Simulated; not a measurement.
Single-point calculation, with input and output: Sb2Si3

- system: Sb2Si3 (R-3c, 10 atoms in the cell)
- method: DFT PBE, scalar-relativistic, plane waves, PAW, no spin polarisation

The structure was made by swapping elements on the sites of another compound; it need not be a known phase. It belongs to a series of runs on one base structure; here: anti-corundum type (R-3c, No. 167). Figures and captions count atoms from 1; the log counts them from 0 in places.

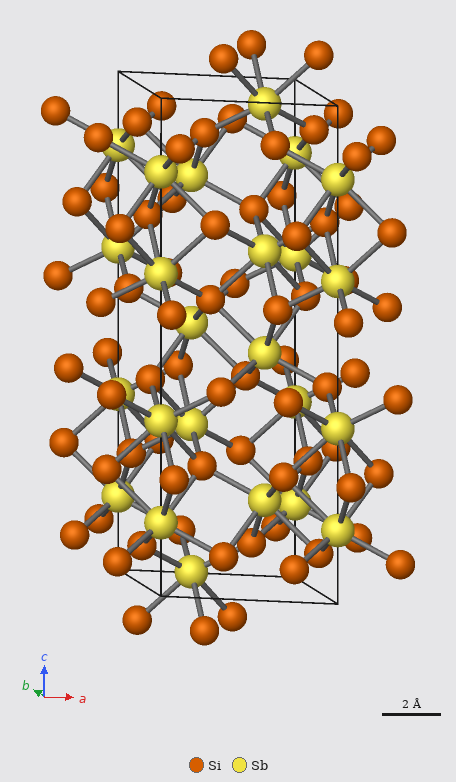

Fig. 1: The structure (ball-and-stick view of the cell 3 times as large as that of the calculation, set on its symmetry axes, seen slightly off an axis; bonded neighbours outside the cell are drawn too). Near neighbours in the crystal (not all of them lie inside the picture): Si has 4 Sb at 2.49 to 2.64 Å; Sb has 6 Si at 2.49 to 2.64 Å.

Input:
```yaml
crystal:
  lattice:
    - [3.1887431661, 1.8410217253, 5.8039914178]
    - [-3.1887431661, 1.8410217253, 5.8039914178]
    - [0.0, -3.6820434508, 5.8039914178]
  atoms:
    - { symbol: Si, position: [0.05625, 0.44375, 0.75] }
    - { symbol: Si, position: [0.75, 0.05625, 0.44375] }
    - { symbol: Si, position: [0.44375, 0.75, 0.05625] }
    - { symbol: Si, position: [0.94375, 0.55625, 0.25] }
    - { symbol: Si, position: [0.25, 0.94375, 0.55625] }
    - { symbol: Si, position: [0.55625, 0.25, 0.94375] }
    - { symbol: Sb, position: [0.85218, 0.85218, 0.85218] }
    - { symbol: Sb, position: [0.64782, 0.64782, 0.64782] }
    - { symbol: Sb, position: [0.14782, 0.14782, 0.14782] }
    - { symbol: Sb, position: [0.35218, 0.35218, 0.35218] }
basis:
  ecutwfc: 420
kpoints:
  mp_grid: { grid: [3, 3, 3] }
hamiltonian:
  xc: pbe
scf:
  occupations: { method: gaussian, width: 0.1 }
  lower_state_search: "off"
output:
  forces: true
  stress: true
  eigenvalues: true
```

Hardware: 1 thread of Arm Neoverse V1, 24 GiB of memory available, shared host.

Launched with:
```bash
dft run input.yaml --threads 1 --pin off --max-ram 2560MiB --backend cpu --events-out ev --progress --plain --runs-dir out
```

The program's output:
```
Engine: dft, aarch64-unknown-linux-gnu
Pseudopotentials: kind: paw
Pseudopotential: Si, paw, valence charge 4, recommended cutoff 420 eV (normal), Si.paw
Pseudopotential: Sb, paw, valence charge 15, recommended cutoff 420 eV (normal), Sb.paw
Functional definition: PBE
  parameter kappa = 0.804
  parameter beta = 0.06672455060314922
  exchange = pbe_x(kappa = kappa, mu = beta*pi^2/3)
  correlation = pbe_c(beta = beta)
Crystal: 10 atoms, lattice volume = 204.436 Å³
Basis set: ecut = 420 eV, 4015 PW (Γ), exchange–correlation on 96×96×96 points (8 copies of the dense FFT grid, shifted against one another)
Bands: 52, of which v1, the nominal top of the filled ones, is band 42 counted from 1 (41 counted from 0)
Symmetry: 12 space group operations
Space group: R-3c (ITA 167), of the structure as read, at distance tolerance 5.9e-5 Å
k-points: 6 of 27
Non-local potential: Si, projectors of the file, l = 0: 2, l = 1: 2, l = 2: 2
Non-local potential: Sb, projectors of the file, l = 0: 2, l = 1: 2, l = 2: 2, l = 3: 2
PAW form: soft (Blöchl's): semilocal exchange-correlation on the pseudo side does not see the compensation charge
PAW one-centre angular grid: Si, 110 points (default); XC on 64 Gauss nodes
PAW one-centre angular grid: Sb, 590 points (default); XC on 64 Gauss nodes
Initial density: superposition of atomic densities (neutral atoms: chi_scale 0, normalization atom), corrected by the library's trained network
Initial wavefunctions: pseudopotential atomic-orbital guess
Functional: x = pbe(κ = 0.804, μ = 0.2195149727645171), c = pbe(β = 0.06672455060314922)
SCF iter   1: F=—  HF=-29742.740266 eV  |F-HF|=—  |Δ(HF+E_count)|=         —  Δρ=2.80e-3  dr2=2.20e-2  ethr=1.77e-3  ⟨swp⟩=9.5  Hψ=1423  notcnv=0
preconditioner: auto → Kerker (q_TF=auto, 2.352 Å⁻¹)  [metal: Δε(μ)=0.096 eV  Ē_g=7.887 eV  σ=0.100 eV  W_gap=0.48  n_scr=52 (ndim 8)  ℏωp=17.2 eV  f_vac=0.000  D(μ)=9.04/eV (n_scr^D=70)]
SCF iter   2: F=—  HF=-29742.735919 eV  |F-HF|=—  |Δ(HF+E_count)|=   4.35e-3  Δρ=1.65e-3  dr2=8.82e-3  ethr=2.62e-5  ⟨swp⟩=3.0  Hψ=635  notcnv=0
SCF iter   3: F=—  HF=-29742.735704 eV  |F-HF|=—  |Δ(HF+E_count)|=   2.15e-4  Δρ=7.42e-4  dr2=1.66e-3  ethr=1.05e-5  ⟨swp⟩=3.0  Hψ=554  notcnv=0
SCF iter   4: F=—  HF=-29742.735374 eV  |F-HF|=—  |Δ(HF+E_count)|=   3.30e-4  Δρ=3.64e-4  dr2=3.38e-4  ethr=1.98e-6  ⟨swp⟩=2.7  Hψ=495  notcnv=0
SCF iter   5: F=—  HF=-29742.735342 eV  |F-HF|=—  |Δ(HF+E_count)|=   3.27e-5  Δρ=1.07e-4  dr2=2.71e-5  ethr=4.02e-7  ⟨swp⟩=2.0  Hψ=537  notcnv=0
SCF iter   6: F=—  HF=-29742.735347 eV  |F-HF|=—  |Δ(HF+E_count)|=   5.20e-6  Δρ=6.18e-5  dr2=6.81e-6  ethr=3.23e-8  ⟨swp⟩=2.0  Hψ=393  notcnv=0
SCF iter   7: F=—  HF=-29742.735346 eV  |F-HF|=—  |Δ(HF+E_count)|=   1.15e-6  Δρ=1.01e-5  dr2=2.65e-7  ethr=8.11e-9  ⟨swp⟩=2.0  Hψ=533  notcnv=0
SCF iter   8: F=-29742.735346 eV  HF=-29742.735346 eV  |F-HF|=4.55e-10  |Δ(HF+E_count)|=   8.36e-9  Δρ=2.10e-6  dr2=1.24e-8  ethr=1.19e-10  ⟨swp⟩=11.0  Hψ=1311  notcnv=0
SCF 1 converged in 8 iterations: F = -29742.735346 eV  dr2 = 1.24e-8
  greatest PAW one-centre occupation: 0.996 electrons in one spin orbital (limit 2), on the Sb atom at site 8 (counted from 0), in its partial waves of l = 2
SCF converged after 8 iterations
Free energy (F): -29742.735346 eV
Harris-Foulkes:  -29742.735346 eV  (|F-HF|=4.55e-10)
Internal energy: -29742.689599 eV  (E = F + TS)
E sigma→0 (E₀):  -29742.712472 eV
Entropy (-TS):   -0.045747 eV (-4.575 meV/atom)
Fermi energy:    10.456886 eV
--- Per-component energies (eV) ---
  E_band       = -552.809431
  E_kinetic    = 1093.094618
  E_local      = -7193.125973  (includes V_loc(G=0)·N_el)
  E_nonlocal   = 1624.951904
  E_hartree    = 3306.354822
  E_xc         = -895.045964
  E_vxc        = -679.104125  (∫ρ·V_xc dr)
  E_paw        = -21388.619609  (= ΣΔE_a)
  E_vpaw       = -2011.338080  (= ΣTr[D̂ρ^β])
  E_aug_tail   = 0.000038  (compensation charges beyond the density's cutoff)
  E_ewald      = -6290.299436
  E_smearing   = -0.045747  (= −TS)
  E_closure    = 0.000000  (closes the sum)
  Σ components = -29742.735346   (vs F -29742.735346, Δ=0.00e0)
--- Forces (eV/Å), atoms counted from 1 ---
  atom   1  Si    -0.72121981     0.00000000    -0.00000000
  atom   2  Si     0.36060990    -0.62459467    -0.00000000
  atom   3  Si     0.36060990     0.62459467     0.00000000
  atom   4  Si     0.72121981     0.00000000     0.00000000
  atom   5  Si    -0.36060990     0.62459467     0.00000000
  atom   6  Si    -0.36060990    -0.62459467    -0.00000000
  atom   7  Sb    -0.00000000     0.00000000    -0.05606787
  atom   8  Sb    -0.00000000    -0.00000000     0.05606787
  atom   9  Sb     0.00000000    -0.00000000     0.05606787
  atom  10  Sb     0.00000000     0.00000000    -0.05606787
  max |Σ_I F_I| component: 5.44e-17 eV/Å
--- Stress (GPa, compression-positive) ---
       22.483247      -0.000000       0.000000
       -0.000000      22.483247       0.000000
        0.000000       0.000000      18.674034
  P = ⅓ Tr σ = 21.2135 GPa (212.135 kbar)
--- Band table (eV; the first three rows and the last of 6) ---
  k-point 0: bands = ["-19.0250", "-19.0250", "-19.0215", "-19.0215", "-19.0196", "-19.0196", "-19.0144", "-19.0144", "-18.9887", "-18.9815", "-18.9713", "-18.9713", "-18.9683", "-18.9683", "-18.9682", "-18.9682", "-18.9666", "-18.9628", "-18.9628", "-18.9569", "-3.6643", "-0.8369", "-0.4555", "0.6544", "1.1150", "1.6480", "1.6480", "2.8523", "2.8523", "4.0438", "4.0438", "4.7308", "5.9658", "6.1090", "6.1090", "8.3325", "8.5064", "8.5064", "9.8404", "10.5250", "10.5250", "11.4340", "11.4340", "11.6365", "11.6365", "13.0713", "13.3966", "13.4232", "13.9009", "13.9009", "14.1948", "14.1948"]
  k-point 1: bands = ["-19.0276", "-19.0267", "-19.0251", "-19.0237", "-19.0156", "-19.0150", "-19.0139", "-19.0132", "-18.9874", "-18.9839", "-18.9730", "-18.9729", "-18.9728", "-18.9724", "-18.9657", "-18.9640", "-18.9630", "-18.9624", "-18.9602", "-18.9575", "-3.1399", "-1.7057", "-0.8139", "-0.2412", "1.6182", "1.8206", "2.3061", "2.5549", "2.5668", "4.7718", "5.3389", "5.3467", "5.8781", "7.0909", "7.2255", "7.4686", "8.0524", "8.1969", "9.3080", "9.7093", "10.1239", "10.4346", "10.9337", "11.5050", "11.8519", "11.9436", "12.6533", "12.7082", "12.9174", "13.5163", "14.0412", "14.2468"]
  k-point 2: bands = ["-19.0304", "-19.0264", "-19.0250", "-19.0204", "-19.0160", "-19.0158", "-19.0145", "-19.0123", "-18.9875", "-18.9846", "-18.9747", "-18.9731", "-18.9714", "-18.9706", "-18.9666", "-18.9641", "-18.9632", "-18.9620", "-18.9595", "-18.9576", "-3.0261", "-1.3286", "-1.1747", "-0.8147", "1.0367", "1.4309", "3.0829", "3.4995", "3.8187", "4.7391", "4.8634", "5.5665", "6.1173", "6.2316", "6.4662", "7.2139", "7.4855", "8.3633", "9.3554", "9.7182", "10.0553", "10.3237", "10.6435", "11.2970", "11.8025", "12.1664", "12.8276", "13.1024", "13.4283", "13.5164", "14.0211", "14.5705"]
  k-point 5: bands = ["-19.0290", "-19.0283", "-19.0246", "-19.0214", "-19.0173", "-19.0142", "-19.0136", "-19.0127", "-18.9864", "-18.9862", "-18.9744", "-18.9735", "-18.9720", "-18.9702", "-18.9650", "-18.9650", "-18.9626", "-18.9622", "-18.9590", "-18.9582", "-2.4924", "-2.2878", "-1.2784", "-0.6078", "1.1626", "2.2936", "2.6829", "3.3637", "3.4538", "4.2679", "5.1031", "5.9088", "6.4878", "6.7272", "6.9899", "7.5365", "7.5769", "8.4825", "8.7972", "8.9357", "9.6877", "9.9342", "10.3511", "10.3815", "11.2279", "12.3560", "12.5665", "13.0793", "13.5538", "13.7243", "14.0113", "14.2389"]
```

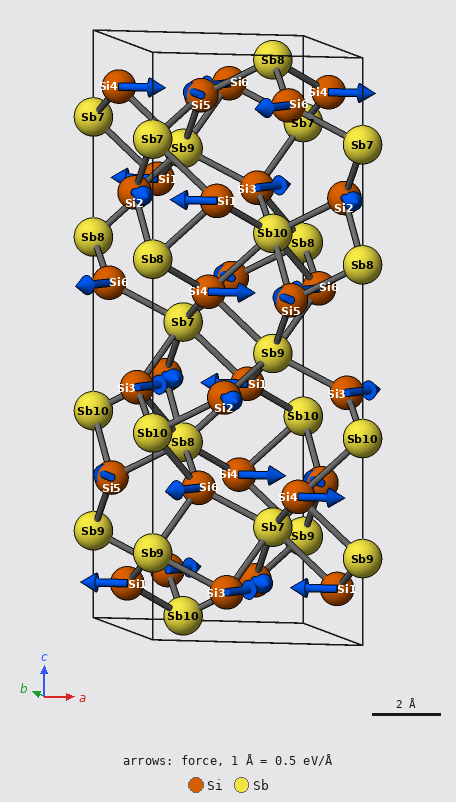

Fig. 2: Forces on the atoms as blue arrows (ball-and-stick view of the cell 3 times as large as that of the calculation, set on its symmetry axes, seen slightly off an axis; atoms are numbered from 1 in the order of the input). The largest act on all 6 Si atoms (0.72 eV/Å). The geometry is not a stationary point of this energy.

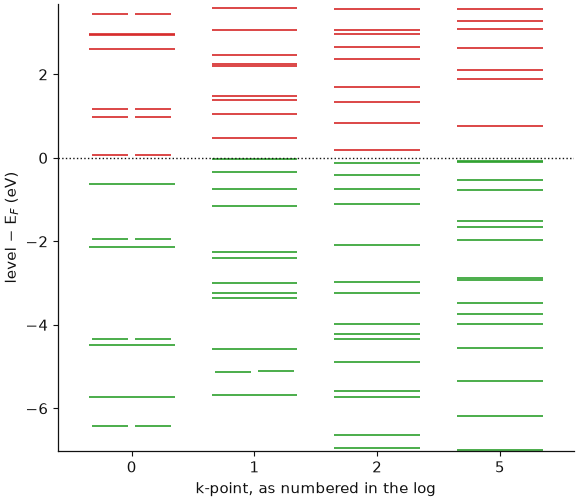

Fig. 3: Kohn–Sham levels near the Fermi level (dotted) at the few k-points that the log prints; levels within 0.02 eV of each other stand side by side. The system is metallic on the full mesh.

Key numbers:

| quantity | value |
| --- | --- |
| outcome | converged |
| space group (tolerance 0.01 Å) | R-3c (167) |
| electrons treated | 84 |
| free energy | −29742.7353 eV |
| Fermi energy | 10.457 eV |
| gap on the k-point mesh | none (metallic) |
| pressure | 21.21 GPa |
| largest force (length of the vector) | 0.721 eV/Å |
| wall time | 5.2 s |
| peak memory | 0.44 GiB |

Notes:

The cell is under a pressure of 21 GPa at this level, so it is not at its equilibrium volume.
